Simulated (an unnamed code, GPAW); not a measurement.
# A Li chain with one Cl atom in line: relaxation, then transmission at several levels

Aim: the conductance of a Li chain with one Cl atom in line after relaxation, and whether geometry, basis or functional moves it most.

Calculated with GPAW 26.7.0 and the unnamed code; unnamed-code plane waves; relaxation of the junction with the lead ends held, in the first sound run; inputs show where later runs differ.

## 1. The structure

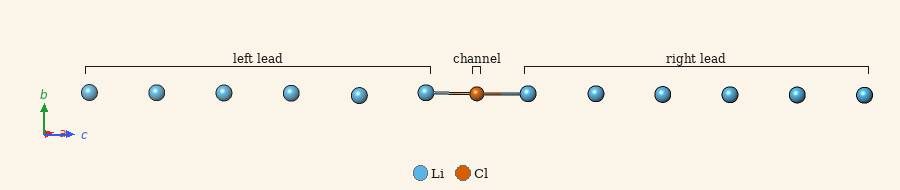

The cell as given, from the side, with the c axis across the page (lithium blue, chlorine orange).

The cell holds 13 atoms: 12 Li and 1 Cl. Its edges and angles: a = 9.000 Å, b = 9.000 Å, c = 36.948 Å, α = 90.0°, β = 90.0°, γ = 90.0°. Regions: left lead, 6 atoms (6 Li); channel, 1 atom (1 Cl); right lead, 6 atoms (6 Li). Vacuum lies along a and b. The structure is stacked along c, and the current runs across the ab planes.

## 2. Relaxing the atoms

Transmission follows bond lengths closely, so the atoms between the held lead ends are relaxed first, from a slightly shaken start that lets symmetry break.

input.yaml

```yaml
crystal:
  lattice:
    - [9.0, 0.0, 0.0]
    - [0.0, 9.0, 0.0]
    - [0.0, 0.0, 36.9476]
  atoms:
    - { symbol: Li, position: [0.5, 0.5, 0.0399214022] }
    - { symbol: Li, position: [0.5, 0.5, 0.1197642066] }
    - { symbol: Li, position: [0.5, 0.5, 0.199607011] }
    - { symbol: Li, position: [0.5, 0.5, 0.2794498154] }
    - { symbol: Li, position: [0.5060891885, 0.4897388936, 0.3600705301] }
    - { symbol: Li, position: [0.5002321241, 0.5043941667, 0.43944854] }
    - { symbol: Cl, position: [0.5060908621, 0.5001058125, 0.499580842] }
    - { symbol: Li, position: [0.5019349497, 0.5014403562, 0.5605748362] }
    - { symbol: Li, position: [0.4991756539, 0.5023981356, 0.6412792571] }
    - { symbol: Li, position: [0.5, 0.5, 0.7205501846] }
    - { symbol: Li, position: [0.5, 0.5, 0.800392989] }
    - { symbol: Li, position: [0.5, 0.5, 0.8802357934] }
    - { symbol: Li, position: [0.5, 0.5, 0.9600785978] }
kpoints:
  mp_grid: { grid: [1, 1, 2] }
hamiltonian:
  xc: pbe
scf:
  occupations: { method: fermi_dirac, width: 0.1 }
relax:
  f_tol: 0.03
  max_steps: 80
  constraints: [{ sites: [0, 1, 2, 3, 9, 10, 11, 12] }]
```

On the command line:

```bash
$ dft run input.yaml --threads 4 --pin off --max-ram 8192MiB --backend cpu --events-out ev --progress --plain --runs-dir out
```

Numbers of over 12 decimals in the logs are rounded to 6 here.

What it wrote:

```text
Engine: dft, aarch64-unknown-linux-gnu
Pseudopotentials: kind: paw
Pseudopotential: Li, paw, valence charge 3, recommended cutoff 420 eV (normal), Li.paw
Pseudopotential: Cl, paw, valence charge 7, recommended cutoff 420 eV (normal), Cl.paw
Functional definition: PBE
  parameter kappa = 0.804
  parameter beta = 0.066725
  exchange = pbe_x(kappa = kappa, mu = beta*pi^2/3)
  correlation = pbe_c(beta = beta)
Crystal: 13 atoms, lattice volume = 2992.756 Å³
Basis set: ecut = 420 eV, 58471 PW (Γ), exchange–correlation on 128×128×500 points (8 copies of the dense FFT grid, shifted against one another)
Bands: 35, of which v1, the nominal top of the filled ones, is band 22 counted from 1 (21 counted from 0)
Symmetry: 1 space group operations
Space group: P1 (ITA 1), of the structure as read, at distance tolerance 1.4e-4 Å
k-points: 2
Non-local potential: Li, projectors of the file, l = 0: 3, l = 1: 2, l = 2: 1
Non-local potential: Cl, projectors of the file, l = 0: 2, l = 1: 2, l = 2: 2
PAW form: soft (Blöchl's): semilocal exchange-correlation on the pseudo side does not see the compensation charge
PAW one-centre angular grid: Li, 110 points (default); XC on 64 Gauss nodes
PAW one-centre angular grid: Cl, 110 points (default); XC on 64 Gauss nodes
Initial density: superposition of atomic densities (neutral atoms: chi_scale 0, normalization atom), corrected by the library's trained network
Initial wavefunctions: pseudopotential atomic-orbital guess
Functional: x = pbe(κ = 0.804, μ = 0.219515), c = pbe(β = 0.066725)
SCF iter   1: F=—  HF=-3527.327817 eV  |F-HF|=—  |Δ(HF+E_count)|=         —  Δρ=1.37e-3  dr2=7.72e-1  ethr=1.77e-3  ⟨swp⟩=20.0  Hψ=608  notcnv=0  defer=1
preconditioner: auto → LDOS  [metal: Δε(μ)=0.248 eV  Ē_g=2.614 eV  σ=0.100 eV  W_gap=0.43  n_scr=110 (ndim 8)  ℏωp=2.6 eV  f_vac=0.598  D(μ)=8.27/eV (n_scr^D=12)  β→1.0]
SCF iter   2: F=—  HF=-3527.292796 eV  |F-HF|=—  |Δ(HF+E_count)|=   3.50e-2  Δρ=6.77e-4  dr2=7.33e-2  ethr=1.77e-3  ⟨swp⟩=3.5  Hψ=94  notcnv=0
SCF iter   3: F=—  HF=-3527.289404 eV  |F-HF|=—  |Δ(HF+E_count)|=   3.39e-3  Δρ=3.52e-4  dr2=2.29e-2  ethr=1.71e-4  ⟨swp⟩=3.0  Hψ=118  notcnv=0
SCF iter   4: F=—  HF=-3527.288656 eV  |F-HF|=—  |Δ(HF+E_count)|=   7.47e-4  Δρ=1.43e-4  dr2=3.38e-3  ethr=5.33e-5  ⟨swp⟩=1.0  Hψ=70  notcnv=0
SCF iter   5: F=—  HF=-3527.288819 eV  |F-HF|=—  |Δ(HF+E_count)|=   1.63e-4  Δρ=8.96e-5  dr2=5.25e-4  ethr=7.86e-6  ⟨swp⟩=2.0  Hψ=76  notcnv=0
SCF iter   6: F=—  HF=-3527.288806 eV  |F-HF|=—  |Δ(HF+E_count)|=   1.34e-5  Δρ=2.15e-5  dr2=5.51e-5  ethr=1.22e-6  ⟨swp⟩=2.0  Hψ=88  notcnv=0
SCF iter   7: F=-3527.288823 eV  HF=-3527.288821 eV  |F-HF|=1.66e-6  |Δ(HF+E_count)|=   1.51e-5  Δρ=5.71e-6  dr2=2.61e-6  ethr=5.23e-8  ⟨swp⟩=5.0  Hψ=171  notcnv=0
SCF 1 converged in 7 iterations: F = -3527.288823 eV  dr2 = 2.61e-6
  greatest PAW one-centre occupation: 1.000 electrons in one spin orbital (limit 2), on the Li atom at site 5 (counted from 0), in its partial waves of l = 0
relax step   1: F+E_penalty+E_count = -3527.28882275 eV  Δ(F+E_penalty+E_count) = +0.000e0 eV  max|allowed force component| = 4.261e-1 eV/Å  Δτ_max = 0.0000 Å  (7 SCF iters, dr2 threshold 2.25e-5 eV, accepted)
Initial density: handed on by an earlier stage of this run
Initial wavefunctions: those handed on with the density
iter 1 solved again at ethr=3.67e-5 eV; its pass at ethr=3.10e-3 eV (dr2=1.58e-2 eV) is discarded
SCF iter   1: F=—  HF=-3527.319915 eV  |F-HF|=—  |Δ(HF+E_count)|=         —  Δρ=2.55e-4  dr2=1.35e-2  ethr=3.67e-5  ⟨swp⟩=2.0  Hψ=210  notcnv=0
preconditioner: auto → LDOS  [metal: Δε(μ)=0.238 eV  Ē_g=2.661 eV  σ=0.100 eV  W_gap=0.42  n_scr=110 (ndim 8)  ℏωp=2.6 eV  f_vac=0.583  D(μ)=8.48/eV (n_scr^D=12)  β→1.0]
SCF iter   2: F=—  HF=-3527.319024 eV  |F-HF|=—  |Δ(HF+E_count)|=   8.91e-4  Δρ=1.46e-4  dr2=3.36e-3  ethr=3.14e-5  ⟨swp⟩=2.0  Hψ=76  notcnv=0
SCF iter   3: F=—  HF=-3527.318603 eV  |F-HF|=—  |Δ(HF+E_count)|=   4.21e-4  Δρ=4.97e-5  dr2=2.70e-4  ethr=7.82e-6  ⟨swp⟩=2.0  Hψ=76  notcnv=0
SCF iter   4: F=—  HF=-3527.318609 eV  |F-HF|=—  |Δ(HF+E_count)|=   5.97e-6  Δρ=2.02e-5  dr2=4.59e-5  ethr=6.28e-7  ⟨swp⟩=2.0  Hψ=89  notcnv=0
SCF iter   5: F=—  HF=-3527.318624 eV  |F-HF|=—  |Δ(HF+E_count)|=   1.58e-5  Δρ=1.49e-5  dr2=2.08e-5  ethr=2.64e-8  ⟨swp⟩=5.0  Hψ=192  notcnv=0
SCF iter   6: F=-3527.318627 eV  HF=-3527.318627 eV  |F-HF|=1.67e-7  |Δ(HF+E_count)|=   2.60e-6  Δρ=5.46e-6  dr2=3.64e-6  ethr=2.64e-8  ⟨swp⟩=4.0  Hψ=163  notcnv=0
SCF 2 converged in 6 iterations: F = -3527.318627 eV  dr2 = 3.64e-6
relax step   2: F+E_penalty+E_count = -3527.31862681 eV  Δ(F+E_penalty+E_count) = -2.980e-2 eV  max|allowed force component| = 2.037e-1 eV/Å  Δτ_max = 0.0491 Å  (6 SCF iters, dr2 threshold 1.13e-5 eV, accepted)
SCF iter   1: F=—  HF=-3527.329356 eV  |F-HF|=—  |Δ(HF+E_count)|=         —  Δρ=2.44e-4  dr2=2.82e-2  ethr=2.00e-3  ⟨swp⟩=3.0  Hψ=158  notcnv=0
preconditioner: auto → LDOS  [metal: Δε(μ)=0.238 eV  Ē_g=2.686 eV  σ=0.100 eV  W_gap=0.42  n_scr=110 (ndim 8)  ℏωp=2.6 eV  f_vac=0.582  D(μ)=8.47/eV (n_scr^D=12)  β→1.0]
SCF iter   2: F=—  HF=-3527.331333 eV  |F-HF|=—  |Δ(HF+E_count)|=   1.98e-3  Δρ=1.45e-4  dr2=1.20e-2  ethr=6.57e-5  ⟨swp⟩=1.0  Hψ=86  notcnv=0
SCF iter   3: F=—  HF=-3527.330961 eV  |F-HF|=—  |Δ(HF+E_count)|=   3.72e-4  Δρ=5.42e-5  dr2=1.40e-3  ethr=2.79e-5  ⟨swp⟩=1.0  Hψ=70  notcnv=0
SCF iter   4: F=—  HF=-3527.330881 eV  |F-HF|=—  |Δ(HF+E_count)|=   8.01e-5  Δρ=3.76e-5  dr2=2.56e-4  ethr=3.26e-6  ⟨swp⟩=2.0  Hψ=75  notcnv=0
SCF iter   5: F=—  HF=-3527.330918 eV  |F-HF|=—  |Δ(HF+E_count)|=   3.65e-5  Δρ=1.49e-5  dr2=3.61e-5  ethr=5.95e-7  ⟨swp⟩=2.0  Hψ=90  notcnv=0
SCF iter   6: F=—  HF=-3527.330922 eV  |F-HF|=—  |Δ(HF+E_count)|=   4.61e-6  Δρ=6.61e-6  dr2=2.13e-5  ethr=8.39e-8  ⟨swp⟩=2.0  Hψ=84  notcnv=0
SCF iter   7: F=-3527.330923 eV  HF=-3527.330923 eV  |F-HF|=3.86e-8  |Δ(HF+E_count)|=   7.74e-7  Δρ=2.71e-6  dr2=5.40e-7  ethr=6.03e-9  ⟨swp⟩=4.0  Hψ=213  notcnv=0
SCF 3 converged in 7 iterations: F = -3527.330923 eV  dr2 = 5.40e-7
relax step   3: F+E_penalty+E_count = -3527.33092304 eV  Δ(F+E_penalty+E_count) = -1.230e-2 eV  max|allowed force component| = 7.769e-2 eV/Å  Δτ_max = 0.2000 Å  (7 SCF iters, dr2 threshold 2.59e-6 eV, accepted)
[... from here on, the SCF cycles and remarks between the steps are left out ...]
relax step   4: F+E_penalty+E_count = -3527.34155430 eV  Δ(F+E_penalty+E_count) = -1.063e-2 eV  max|allowed force component| = 4.265e-2 eV/Å  Δτ_max = 0.1967 Å  (9 SCF iters, accepted)
relax step   5: F+E_penalty+E_count = -3527.35323767 eV  Δ(F+E_penalty+E_count) = -1.168e-2 eV  max|allowed force component| = 5.127e-2 eV/Å  Δτ_max = 0.1952 Å  (9 SCF iters, accepted)
relax step   6: F+E_penalty+E_count = -3527.36533173 eV  Δ(F+E_penalty+E_count) = -1.209e-2 eV  max|allowed force component| = 6.897e-2 eV/Å  Δτ_max = 0.1953 Å  (9 SCF iters, accepted)
relax step   7: F+E_penalty+E_count = -3527.37855126 eV  Δ(F+E_penalty+E_count) = -1.322e-2 eV  max|allowed force component| = 4.853e-2 eV/Å  Δτ_max = 0.1969 Å  (7 SCF iters, dr2 threshold 4.76e-6 eV, accepted)
relax step   8: F+E_penalty+E_count = -3527.39091693 eV  Δ(F+E_penalty+E_count) = -1.237e-2 eV  max|allowed force component| = 3.003e-2 eV/Å  Δτ_max = 0.1950 Å  (8 SCF iters, dr2 threshold 1.17e-6 eV, accepted)
relax step   9: F+E_penalty+E_count = -3527.40052060 eV  Δ(F+E_penalty+E_count) = -9.604e-3 eV  max|allowed force component| = 3.674e-2 eV/Å  Δτ_max = 0.1935 Å  (10 SCF iters, accepted)
relax step  10: F+E_penalty+E_count = -3527.40622193 eV  Δ(F+E_penalty+E_count) = -5.701e-3 eV  max|allowed force component| = 3.841e-2 eV/Å  Δτ_max = 0.1946 Å  (10 SCF iters, accepted)
relax step  11: F+E_penalty+E_count = -3527.41010551 eV  Δ(F+E_penalty+E_count) = -3.884e-3 eV  max|allowed force component| = 2.124e-2 eV/Å  Δτ_max = 0.1140 Å  (8 SCF iters, dr2 threshold 1.48e-6 eV, accepted)
relax step  12: F+E_penalty+E_count = -3527.41010581 eV  Δ(F+E_penalty+E_count) = -3.027e-7 eV  max|allowed force component| = 2.123e-2 eV/Å  Δτ_max = 0.0000 Å  (3 SCF iters, accepted)
relax step  13: F+E_penalty+E_count = -3527.41432811 eV  Δ(F+E_penalty+E_count) = -4.222e-3 eV  max|allowed force component| = 8.647e-3 eV/Å  Δτ_max = 0.1941 Å  (10 SCF iters, accepted)
relax step  14: F+E_penalty+E_count = -3527.41797473 eV  Δ(F+E_penalty+E_count) = -3.647e-3 eV  max|allowed force component| = 1.422e-2 eV/Å  Δτ_max = 0.1934 Å  (10 SCF iters, accepted)
SCF iter   1: F=—  HF=-3527.419384 eV  |F-HF|=—  |Δ(HF+E_count)|=         —  Δρ=6.24e-4  dr2=8.22e-2  ethr=1.75e-3  ⟨swp⟩=3.0  Hψ=173  notcnv=0
preconditioner: auto → LDOS  [metal: Δε(μ)=0.252 eV  Ē_g=1.815 eV  σ=0.100 eV  W_gap=0.44  n_scr=110 (ndim 8)  ℏωp=2.3 eV  f_vac=0.571  D(μ)=8.42/eV (n_scr^D=12)  β→1.0]
SCF iter   2: F=—  HF=-3527.424903 eV  |F-HF|=—  |Δ(HF+E_count)|=   5.52e-3  Δρ=4.06e-4  dr2=5.86e-2  ethr=1.91e-4  ⟨swp⟩=2.0  Hψ=92  notcnv=0
SCF iter   3: F=—  HF=-3527.420462 eV  |F-HF|=—  |Δ(HF+E_count)|=   4.44e-3  Δρ=1.31e-4  dr2=7.71e-3  ethr=1.36e-4  ⟨swp⟩=2.0  Hψ=76  notcnv=0
SCF iter   4: F=—  HF=-3527.420437 eV  |F-HF|=—  |Δ(HF+E_count)|=   2.52e-5  Δρ=8.63e-5  dr2=2.52e-3  ethr=1.79e-5  ⟨swp⟩=2.0  Hψ=76  notcnv=0
SCF iter   5: F=—  HF=-3527.420378 eV  |F-HF|=—  |Δ(HF+E_count)|=   5.92e-5  Δρ=2.58e-5  dr2=1.35e-4  ethr=5.86e-6  ⟨swp⟩=2.0  Hψ=76  notcnv=0
SCF iter   6: F=—  HF=-3527.420398 eV  |F-HF|=—  |Δ(HF+E_count)|=   2.02e-5  Δρ=1.47e-5  dr2=4.47e-5  ethr=3.14e-7  ⟨swp⟩=2.0  Hψ=81  notcnv=0
SCF iter   7: F=—  HF=-3527.420278 eV  |F-HF|=—  |Δ(HF+E_count)|=   1.20e-4  Δρ=6.73e-6  dr2=1.23e-5  ethr=1.04e-7  ⟨swp⟩=2.0  Hψ=88  notcnv=0
SCF iter   8: F=—  HF=-3527.420278 eV  |F-HF|=—  |Δ(HF+E_count)|=   7.22e-9  Δρ=3.10e-6  dr2=1.50e-6  ethr=2.85e-8  ⟨swp⟩=2.0  Hψ=76  notcnv=0
SCF iter   9: F=—  HF=-3527.420278 eV  |F-HF|=—  |Δ(HF+E_count)|=   6.22e-8  Δρ=1.64e-6  dr2=2.15e-7  ethr=3.50e-9  ⟨swp⟩=2.0  Hψ=87  notcnv=0
SCF iter  10: F=-3527.420278 eV  HF=-3527.420278 eV  |F-HF|=5.04e-9  |Δ(HF+E_count)|=   3.94e-8  Δρ=4.53e-7  dr2=1.73e-8  ethr=2.33e-10  ⟨swp⟩=5.0  Hψ=168  notcnv=0
SCF 15 converged in 10 iterations: F = -3527.420278 eV  dr2 = 1.73e-8
relax step  15: F+E_penalty+E_count = -3527.42027845 eV  Δ(F+E_penalty+E_count) = -2.304e-3 eV  max|allowed force component| = 1.606e-2 eV/Å  Δτ_max = 0.1952 Å  (10 SCF iters, accepted)
SCF converged after 10 iterations
Free energy (F): -3527.420278 eV
Harris-Foulkes:  -3527.420278 eV  (|F-HF|=5.04e-9)
Internal energy: -3527.143924 eV  (E = F + TS)
E sigma→0 (E₀):  -3527.282101 eV
Entropy (-TS):   -0.276355 eV (-21.258 meV/atom)
Fermi energy:    -2.745663 eV
--- Per-component energies (eV) ---
  E_band       = -1333.459986
  E_kinetic    = 399.313981
  E_local      = -3658.833009  (includes V_loc(G=0)·N_el)
  E_nonlocal   = -370.998065
  E_hartree    = 1350.969641
  E_xc         = -212.800770
  E_vxc        = -257.395321  (∫ρ·V_xc dr)
  E_paw        = -910.935375  (= ΣΔE_a)
  E_vpaw       = -147.486686  (= ΣTr[D̂ρ^β])
  E_aug_tail   = 0.000257  (compensation charges beyond the density's cutoff)
  E_ewald      = -123.860583
  E_smearing   = -0.276355  (= −TS)
  E_closure    = -0.000000  (closes the sum)
  Σ components = -3527.420278   (vs F -3527.420278, Δ=0.00e0)
--- Forces (eV/Å), atoms counted from 1 ---
  atom   1  Li     0.00006242    -0.00014397     0.00774503
  atom   2  Li    -0.00256045     0.00521645    -0.00792921
  atom   3  Li     0.01583769    -0.03026966     0.01989489
  atom   4  Li    -0.02201024     0.03723660     0.20496249
  atom   5  Li     0.00992304    -0.01605559    -0.01051712
  atom   6  Li    -0.00622542     0.01221028     0.00959592
  atom   7  Cl     0.00236089    -0.00327721     0.01540383
  atom   8  Li     0.00241600    -0.00330953    -0.01274561
  atom   9  Li     0.00239732    -0.00332621    -0.00120853
  atom  10  Li    -0.00144679     0.00100311    -0.19609418
  atom  11  Li    -0.00097277     0.00096567    -0.03574488
  atom  12  Li     0.00018479    -0.00016638     0.01611366
  atom  13  Li     0.00003240    -0.00007009    -0.00948976
  max |Σ_I F_I| component: 1.35e-5 eV/Å
--- Relaxed structure (15 steps of the walk, 15 accepted, 0 SCFs on fresh bases) ---
  F+E_penalty+E_count = -3527.42027845 eV   max|allowed force component| = 1.606e-2 eV/Å
  atoms:
    - { symbol: Li, position: [0.5, 0.5, 0.039921] }
    - { symbol: Li, position: [0.5, 0.5, 0.119764] }
    - { symbol: Li, position: [0.5, 0.5, 0.199607011] }
    - { symbol: Li, position: [0.5, 0.5, 0.2794498154] }
    - { symbol: Li, position: [0.595749, 0.310150, 0.343776] }
    - { symbol: Li, position: [0.514495, 0.463629, 0.417412] }
    - { symbol: Cl, position: [0.491578, 0.506283, 0.475776] }
    - { symbol: Li, position: [0.492976, 0.503867, 0.535273] }
    - { symbol: Li, position: [0.491093, 0.508307, 0.626950] }
    - { symbol: Li, position: [0.5, 0.5, 0.7205501846] }
    - { symbol: Li, position: [0.5, 0.5, 0.800392989] }
    - { symbol: Li, position: [0.5, 0.5, 0.8802357934] }
    - { symbol: Li, position: [0.5, 0.5, 0.960079] }
```

Wall time 61 s (4 threads of Arm Neoverse V2, shared host); peak memory 2.1 GiB; 3.7 min of CPU time.

This run has no spin polarisation although its electron count is odd.

The steps of the relaxation:

```csv
step,energy less that of the first step (eV),largest force component (eV/Å)
1,0.0000,0.4261
2,-0.0298,0.2037
3,-0.0421,0.0777
4,-0.0527,0.0426
5,-0.0644,0.0513
6,-0.0765,0.0690
7,-0.0897,0.0485
8,-0.1021,0.0300
9,-0.1117,0.0367
10,-0.1174,0.0384
11,-0.1213,0.0212
12,-0.1213,0.0212
13,-0.1255,0.0086
14,-0.1292,0.0142
15,-0.1315,0.0161
```

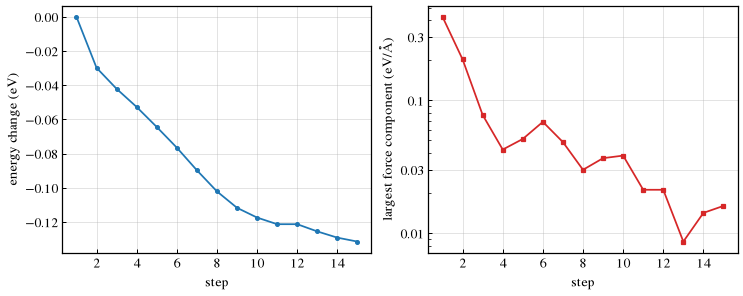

Energy and largest force along the relaxation.

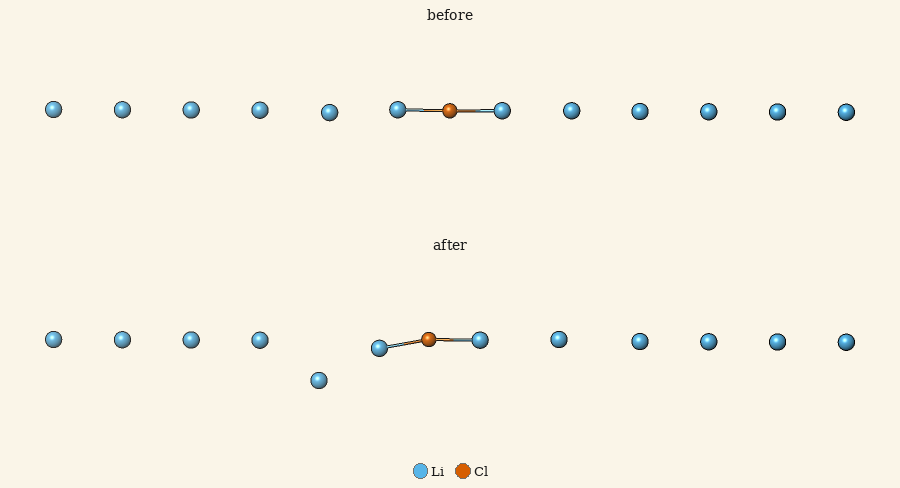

Before and after, at one scale.

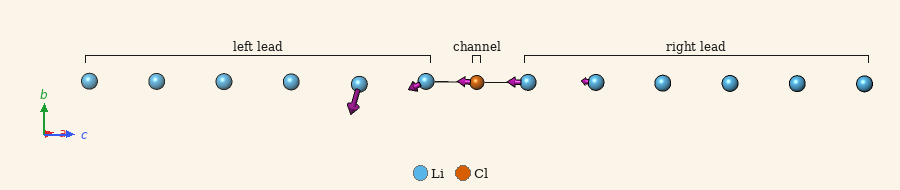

Displacements in the relaxation, scaled; the longest in the cell stands for 1.90 Å.

The atoms that moved most (Å):

```csv
atom,dx,dy,dz,length
Li5,0.807,-1.616,-0.602,1.904
Li8,-0.081,0.022,-0.935,0.939
Li6,0.128,-0.367,-0.814,0.902
Cl7,-0.131,0.056,-0.880,0.891
Li9,-0.073,0.053,-0.529,0.537
```

Final coordinates:

```cif
data_structure
_symmetry_space_group_name_H-M 'P 1'
_symmetry_Int_Tables_number 1
_cell_length_a 9.0000
_cell_length_b 9.0000
_cell_length_c 36.9476
_cell_angle_alpha 90.000
_cell_angle_beta 90.000
_cell_angle_gamma 90.000
_cell_volume 2992.76
loop_
_atom_site_label
_atom_site_type_symbol
_atom_site_fract_x
_atom_site_fract_y
_atom_site_fract_z
_atom_site_occupancy
Li1 Li 0.50000 0.50000 0.03992 1
Li2 Li 0.50000 0.50000 0.11976 1
Li3 Li 0.50000 0.50000 0.19961 1
Li4 Li 0.50000 0.50000 0.27945 1
Li5 Li 0.59575 0.31015 0.34378 1
Li6 Li 0.51450 0.46363 0.41741 1
Cl7 Cl 0.49158 0.50628 0.47578 1
Li8 Li 0.49298 0.50387 0.53527 1
Li9 Li 0.49109 0.50831 0.62695 1
Li10 Li 0.50000 0.50000 0.72055 1
Li11 Li 0.50000 0.50000 0.80039 1
Li12 Li 0.50000 0.50000 0.88024 1
Li13 Li 0.50000 0.50000 0.96008 1
```

Numbers from this step:

```yaml
free_energy: -3527.4203 eV
smearing_term_ts: 0.2764 eV
symmetry_operations: 1
```

The relaxation lowered the energy of the cell by 0.131 eV.

(Continued in part 2 of 4.)

[Logs are printed without paths, hosts, clocks, repeated set-up lines and the standing remarks that a program may print on its own settings, such as how far it seeks lower states.]

[Hosts, paths, dates, database ids (printed as entryN), source tags and the programs' standing remarks are cut or masked in the printed files.]
